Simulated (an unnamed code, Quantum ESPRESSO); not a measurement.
# Gate doping of 1T-TiS2, 1 layer, part 2 of 7

How rigid are the bands of 1T-TiS2, 1 layer under field-effect doping?

Quantum ESPRESSO 7.5; plane-wave DFT, PBE, GBRV ultrasoft pseudopotentials; geometry by the unnamed code with PAW datasets.

So far: The starting structure; Geometry from the unnamed code.

### 3. Ground state: neutral sheet, no gate

The neutral sheet is the reference for densities and bands.

Level of this step: plane-wave DFT, PBE, GBRV ultrasoft pseudopotentials (Quantum ESPRESSO 7.5).

File g0.in:

```
&control
  prefix = 'g0'
  outdir = './out'
  pseudo_dir = './pseudo'
  calculation = 'scf'
  tprnfor = .true.
  tefield = .true.
  dipfield = .true.
/
&system
  ibrav = 0
  nat = 3
  ntyp = 2
  ecutwfc = 40
  ecutrho = 200
  occupations = 'smearing'
  smearing = 'fd'
  degauss = 0.004
  edir = 3
  emaxpos = 0.218948
  eopreg = 0.01
  eamp = 0.0
  nbnd = 18
/
&electrons
  conv_thr = 1e-07
  mixing_beta = 0.4
  electron_maxstep = 120
  mixing_mode = 'local-TF'
/
ATOMIC_SPECIES
  S   32.0600  s_pbe_v1.4.uspp.F.UPF
  Ti  47.8670  ti_pbe_v1.4.uspp.F.UPF
CELL_PARAMETERS angstrom
  3.41701853461572 0.00000000000000 0.00000000000000
  -1.70850926730786 2.95922485617949 -0.00000000000000
  0.00000000000000 -0.00000000000000 25.11388289230000
ATOMIC_POSITIONS crystal
  S   0.666666666667 0.333333333333 0.443488688667
  Ti  0.000000000000 -0.000000000000 0.500000041072
  S   0.333333333333 0.666666666667 0.556511270261
K_POINTS automatic
  12 12 1 0 0 0
```

Launch:

```bash
$ OMP_NUM_THREADS=1 mpirun -n 4 pw.x -nk 4 -in g0.in > g0.out
```

Output:

```text
Program PWSCF v.7.5 starts
[citation notice left out]

     Parallel version (MPI & OpenMP), running on       4 processor cores
     Number of MPI processes:                 4
     Threads/MPI process:                     1

     MPI processes distributed on     1 nodes
[...]
Current dimensions of program PWSCF are:
     Max number of different atomic species (ntypx) = 10
     Max number of k-points (npk) =  40000
     Max angular momentum in pseudopotentials (lmaxx) =  4
     Presently no symmetry can be used with electric field

     K-points division:     npool     =       4
     Subspace diagonalization in iterative solution of the eigenvalue problem:
     a serial algorithm will be used

     G-vector sticks info
     --------------------
     sticks:   dense  smooth     PW     G-vecs:    dense   smooth      PW
     Sum         583     451    151                82047    58385   11289

     Using Slab Decomposition

     bravais-lattice index     =            0
     lattice parameter (alat)  =       6.4572  a.u.
     unit-cell volume          =    1713.7038 (a.u.)^3
     number of atoms/cell      =            3
     number of atomic types    =            2
     number of electrons       =        24.00
     number of Kohn-Sham states=           18
     kinetic-energy cutoff     =      40.0000  Ry
     charge density cutoff     =     200.0000  Ry
     scf convergence threshold =      1.0E-07
     mixing beta               =       0.4000
     number of iterations used =            8  local-TF  mixing
     Exchange-correlation=  SLA  PW   PBX  PBC
                           (   1   4   3   4   0   0   0)

     celldm(1)=   6.457229  celldm(2)=   0.000000  celldm(3)=   0.000000
     celldm(4)=   0.000000  celldm(5)=   0.000000  celldm(6)=   0.000000

     crystal axes: (cart. coord. in units of alat)
               a(1) = (   1.000000   0.000000   0.000000 )
               a(2) = (  -0.500000   0.866025  -0.000000 )
               a(3) = (   0.000000  -0.000000   7.349648 )

     reciprocal axes: (cart. coord. in units 2 pi/alat)
               b(1) = (  1.000000  0.577350  0.000000 )
               b(2) = ( -0.000000  1.154701  0.000000 )
               b(3) = ( -0.000000  0.000000  0.136061 )

     PseudoPot. # 1 for S  read from file:
     ./pseudo/s_pbe_v1.4.uspp.F.UPF
     Pseudo is Ultrasoft + core correction, Zval =  6.0
     Generated by new atomic code, or converted to UPF format
     Using radial grid of  907 points,  6 beta functions with:
                l(1) =   0
                l(2) =   0
                l(3) =   1
                l(4) =   1
                l(5) =   2
                l(6) =   2
     Q(r) pseudized with  8 coefficients,  rinner =    1.300   1.300   1.300
                                                       1.300   1.300

     PseudoPot. # 2 for Ti read from file:
     ./pseudo/ti_pbe_v1.4.uspp.F.UPF
     Pseudo is Ultrasoft + core correction, Zval = 12.0
     Generated by new atomic code, or converted to UPF format
     Using radial grid of  851 points,  6 beta functions with:
                l(1) =   0
                l(2) =   0
                l(3) =   1
                l(4) =   1
                l(5) =   2
                l(6) =   2
     Q(r) pseudized with  6 coefficients,  rinner =    1.000   1.000   1.000
                                                       1.000   1.000

     atomic species   valence    mass     pseudopotential
     S                 6.00    32.06000     S ( 1.00)
     Ti               12.00    47.86700     Ti( 1.00)

     No symmetry found

   Cartesian axes

     site n.     atom                  positions (alat units)
         1        S      tau(   1) = (   0.5000000   0.2886751   3.2594857  )
         2        Ti     tau(   2) = (   0.0000000   0.0000000   3.6748242  )
         3        S      tau(   3) = (  -0.0000000   0.5773503   4.0901619  )

     number of k points=    74  Fermi-Dirac smearing, width (Ry)=  0.0040
                       cart. coord. in units 2pi/alat
        k(    1) = (   0.0000000   0.0000000   0.0000000), wk =   0.0138889
        k(    2) = (   0.0000000   0.0962250   0.0000000), wk =   0.0277778
        k(    3) = (   0.0000000   0.1924501   0.0000000), wk =   0.0277778
        k(    4) = (   0.0000000   0.2886751   0.0000000), wk =   0.0277778
        k(    5) = (   0.0000000   0.3849002   0.0000000), wk =   0.0277778
        k(    6) = (   0.0000000   0.4811252   0.0000000), wk =   0.0277778
        k(    7) = (   0.0000000  -0.5773503   0.0000000), wk =   0.0138889
        k(    8) = (   0.0833333   0.0481125   0.0000000), wk =   0.0277778
        k(    9) = (   0.0833333   0.1443376   0.0000000), wk =   0.0277778
        k(   10) = (   0.0833333   0.2405626   0.0000000), wk =   0.0277778
[...]
k(   74) = (  -0.5000000  -0.8660254   0.0000000), wk =   0.0138889

     Dense  grid:    82047 G-vectors     FFT dimensions: (  30,  30, 216)

     Smooth grid:    58385 G-vectors     FFT dimensions: (  25,  25, 192)

     Initial potential from superposition of free atoms

     starting charge      22.9999, renormalised to      24.0000

     negative rho (up, down):  5.336E-03 0.000E+00

     Adding external electric field

     Computed dipole along edir(3) :
        Dipole                0.0000 Ry au,          0.0000 Debye
        Dipole field          0.0000 Ry au,

        Potential amp.       -0.0000 Ry
        Total length         46.9838 bohr

     Starting wfcs are   18 randomized atomic wfcs

     Self-consistent Calculation

     iteration #  1     ecut=    40.00 Ry     beta= 0.40
     Davidson diagonalization with overlap
     ethr =  1.00E-02,  avg # of iterations =  4.9

     Threshold (ethr) on eigenvalues was too large:
     Diagonalizing with lowered threshold

     Davidson diagonalization with overlap
     ethr =  6.85E-04,  avg # of iterations =  2.0

     negative rho (up, down):  3.923E-03 0.000E+00

     Adding external electric field

     Computed dipole along edir(3) :
        Dipole               -0.0323 Ry au,         -0.0822 Debye
        Dipole field         -0.0002 Ry au,

        Potential amp.        0.0223 Ry
        Total length         46.9838 bohr

     total energy              =    -167.76374337 Ry
[...]
total energy              =    -167.73444918 Ry
     estimated scf accuracy    <       0.00209480 Ry

     iteration #  9     ecut=    40.00 Ry     beta= 0.40
[...]
negative rho (up, down):  2.432E-03 0.000E+00

[...]
Dipole               -0.1552 Ry au,         -0.3945 Debye
[...]
total energy              =    -167.73412177 Ry
     estimated scf accuracy    <       0.00169464 Ry

     iteration # 10     ecut=    40.00 Ry     beta= 0.40
[...]
negative rho (up, down):  4.989E-03 0.000E+00

[...]
Dipole               -0.0741 Ry au,         -0.1883 Debye
[...]
total energy              =    -167.73362836 Ry
     estimated scf accuracy    <       0.00109552 Ry

     iteration # 11     ecut=    40.00 Ry     beta= 0.40
[...]
negative rho (up, down):  5.591E-03 0.000E+00

[...]
Dipole               -0.0346 Ry au,         -0.0881 Debye
[...]
total energy              =    -167.73361869 Ry
     estimated scf accuracy    <       0.00029475 Ry

     iteration # 12     ecut=    40.00 Ry     beta= 0.40
[...]
negative rho (up, down):  5.920E-03 0.000E+00

[...]
Dipole               -0.0198 Ry au,         -0.0505 Debye
[...]
total energy              =    -167.73358182 Ry
     estimated scf accuracy    <       0.00032294 Ry

     iteration # 13     ecut=    40.00 Ry     beta= 0.40
[...]
negative rho (up, down):  5.925E-03 0.000E+00

[...]
Dipole               -0.0146 Ry au,         -0.0371 Debye
[...]
total energy              =    -167.73361505 Ry
     estimated scf accuracy    <       0.00004475 Ry

     iteration # 14     ecut=    40.00 Ry     beta= 0.40
[...]
negative rho (up, down):  5.699E-03 0.000E+00

[...]
Dipole               -0.0050 Ry au,         -0.0127 Debye
[...]
total energy              =    -167.73359494 Ry
     estimated scf accuracy    <       0.00003322 Ry

     iteration # 15     ecut=    40.00 Ry     beta= 0.40
[...]
negative rho (up, down):  5.511E-03 0.000E+00

[...]
Dipole               -0.0040 Ry au,         -0.0102 Debye
[...]
total energy              =    -167.73359329 Ry
     estimated scf accuracy    <       0.00000821 Ry

     iteration # 16     ecut=    40.00 Ry     beta= 0.40
[...]
negative rho (up, down):  5.272E-03 0.000E+00

[...]
Dipole               -0.0010 Ry au,         -0.0025 Debye
[...]
total energy              =    -167.73359276 Ry
     estimated scf accuracy    <       0.00000397 Ry

     iteration # 17     ecut=    40.00 Ry     beta= 0.40
[...]
negative rho (up, down):  5.295E-03 0.000E+00

[...]
Dipole               -0.0002 Ry au,         -0.0005 Debye
[...]
total energy              =    -167.73359258 Ry
     estimated scf accuracy    <       0.00000080 Ry

     iteration # 18     ecut=    40.00 Ry     beta= 0.40
[...]
negative rho (up, down):  5.328E-03 0.000E+00

[...]
Dipole               -0.0001 Ry au,         -0.0002 Debye
[...]
total energy              =    -167.73359256 Ry
     estimated scf accuracy    <       0.00000013 Ry

     iteration # 19     ecut=    40.00 Ry     beta= 0.40
[...]
negative rho (up, down):  5.344E-03 0.000E+00

[...]
Dipole               -0.0007 Ry au,         -0.0017 Debye
[...]
End of self-consistent calculation

          k = 0.0000 0.0000 0.0000 (  7427 PWs)   bands (ev):

   -60.4291 -36.6567 -36.6064 -36.6064 -16.2426 -15.0218  -7.2801  -5.4884
    -5.4884  -4.1199  -2.7183  -2.7183  -2.2804  -2.2804  -1.6346   0.8829
     0.8829   2.1860

          k = 0.0000 0.0962 0.0000 (  7383 PWs)   bands (ev):

   -60.4283 -36.6550 -36.6149 -36.6084 -16.1628 -14.9966  -7.1886  -5.7370
    -5.4596  -3.9171  -3.4090  -3.1099  -2.1112  -1.9043  -1.4788   0.5894
     0.8154   2.3171

          k = 0.0000 0.1925 0.0000 (  7341 PWs)   bands (ev):

   -60.4262 -36.6506 -36.6380 -36.6136 -15.9349 -14.9266  -6.9300  -6.1873
    -5.3920  -4.5171  -3.6714  -3.5886  -2.1683  -1.4891  -1.2091   0.1695
     0.6958   2.6843

          k = 0.0000 0.2887 0.0000 (  7355 PWs)   bands (ev):

   -60.4233 -36.6696 -36.6442 -36.6208 -15.5953 -14.8279  -6.6677  -6.5087
    -5.5972  -5.3389  -3.9329  -3.7569  -2.3386  -1.2678  -1.0213   0.1740
     0.6636   3.2508

          k = 0.0000 0.3849 0.0000 (  7341 PWs)   bands (ev):

   -60.4204 -36.7008 -36.6380 -36.6280 -15.2140 -14.7236  -7.0971  -6.5547
    -5.9146  -5.3531  -4.1551  -4.0944  -2.4963  -1.2232  -0.9198   0.5940
     0.7364   3.6305

          k = 0.0000 0.4811 0.0000 (  7308 PWs)   bands (ev):

   -60.4183 -36.7235 -36.6334 -36.6332 -14.9050 -14.6354  -7.6644  -6.7271
    -5.6269  -5.4101  -4.5270  -4.1253  -2.6032  -1.2440  -0.8798   0.8240
     1.0594   3.5037

[...]
the Fermi energy is    -2.7322 ev

!    total energy              =    -167.73359254 Ry
     estimated scf accuracy    <       0.00000006 Ry
     smearing contrib. (-TS)   =      -0.00028813 Ry
     internal energy E=F+TS    =    -167.73330441 Ry

     The total energy is F=E-TS. E is the sum of the following terms:
     one-electron contribution =   -1181.98138404 Ry
     hartree contribution      =     589.72497456 Ry
     xc contribution           =     -34.88153078 Ry
     ewald contribution        =     459.40463584 Ry
     electric field correction =       0.00000000 Ry

     convergence has been achieved in  19 iterations

     negative rho (up, down):  5.344E-03 0.000E+00

     Forces acting on atoms (cartesian axes, Ry/au):

     atom    1 type  1   force =    -0.00000001    0.00000006    0.00027399
     atom    2 type  2   force =    -0.00000023   -0.00000006   -0.00005381
     atom    3 type  1   force =     0.00000024   -0.00000000   -0.00022018

     Total force =     0.000356     Total SCF correction =     0.000935
     SCF correction compared to forces is large: reduce conv_thr to get better values

[...]
=------------------------------------------------------------------------------=
   JOB DONE.
=------------------------------------------------------------------------------=
[key lines of the parts left out:]
Dipole field         -0.0000 Ry au,
```

Numbers from this step:

* free energy: -2282.1318 eV
* energy at zero smearing: -2282.1298 eV
* Fermi energy: -2.732 eV
* dipole along the normal: -3.54e-4 e·Å
* valence top, on the run's zero: -2.718 eV
* conduction bottom, on the run's zero: -2.646 eV
* gap by band count: 0.07193 eV

The run needed 19 iterations to bring the estimated error under 1e-07 Ry.

### 4. Valence density

The density shows how far the electrons spill into the vacuum.

File g0.rho.in:

```
&inputpp
  prefix = 'g0'
  outdir = './out'
  filplot = 'g0.rho.dat'
  plot_num = 0
/
```

Launch:

```bash
$ OMP_NUM_THREADS=1 mpirun -n 4 pp.x -in g0.rho.in > g0.rho.out
```

Output:

```text
[banner, memory and clock lines left out]
Program POST-PROC v.7.5 starts

          URL

     ./out/g0.save/

     IMPORTANT: XC functional enforced from input :
     Exchange-correlation= PBE
                           (   1   4   3   4   0   0   0)
     Any further DFT definition will be discarded
     Please, verify this is what you really want

     negative rho (up, down):  5.344E-03 0.000E+00

     Adding external electric field

     Computed dipole along edir(3) :
        Dipole               -0.0007 Ry au,         -0.0017 Debye
        Dipole field         -0.0000 Ry au,

        Potential amp.        0.0005 Ry
        Total length         46.9838 bohr

     Calling punch_plot, plot_num =   0
     Writing data to file  g0.rho.dat
     Message from routine chdens:
     namelist plot not found or invalid, exiting
```

This step gave:

- electrons by integration: 24.00 e

Mean over planes. Table of valence density, planar mean by z:

```csv
z (Å),"valence density, planar mean (e/Å³)"
7,6.9e-6
8,1.2e-4
9,0.00282
10,0.0679
11,0.380
12,0.551
13,0.714
14,0.398
15,0.0955
16,0.00406
17,1.8e-4
18,8.0e-6
```

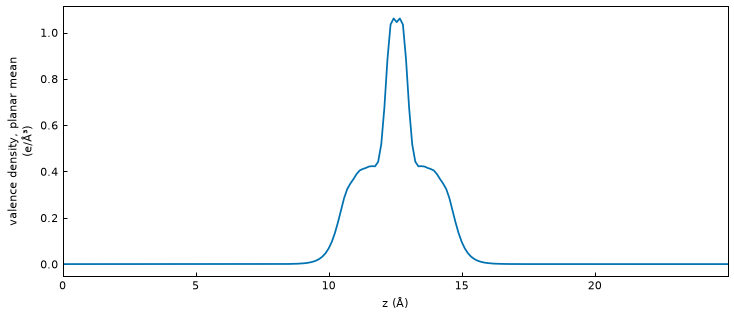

Valence density, planar mean against z.

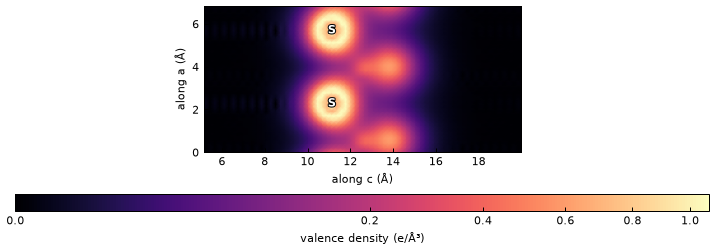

Valence density in the ca plane at fractional y = 0.333, with atoms of S within 0.2 Å of it. It is the smooth field of the valence electrons, not physical close to the nuclei. The colour scale is stretched toward low values. The far vacuum is left out of the map.

### 5. Potential by pp.x

The neutral sheet's potential is written as the reference.

File g0.pot.in:

```
&inputpp
  prefix = 'g0'
  outdir = './out'
  filplot = 'g0.pot.dat'
  plot_num = 11
/
```

Launch:

```bash
$ OMP_NUM_THREADS=1 mpirun -n 4 pp.x -in g0.pot.in > g0.pot.out
```

[end of part 2 of 7]

[Logs are printed without paths, hosts, clocks, repeated set-up lines and the standing remarks that a program may print on its own settings, such as how far it seeks lower states.]

[Hosts, paths, dates, database ids (printed as entryN), source tags and the programs' standing remarks are cut or masked in the printed files.]

[Maps of the electrostatic potential energy from the unnamed code leave out the sawtooth potential of an applied field or a dipole correction, so their vacuum need not be flat; planar profiles and work functions include it.]
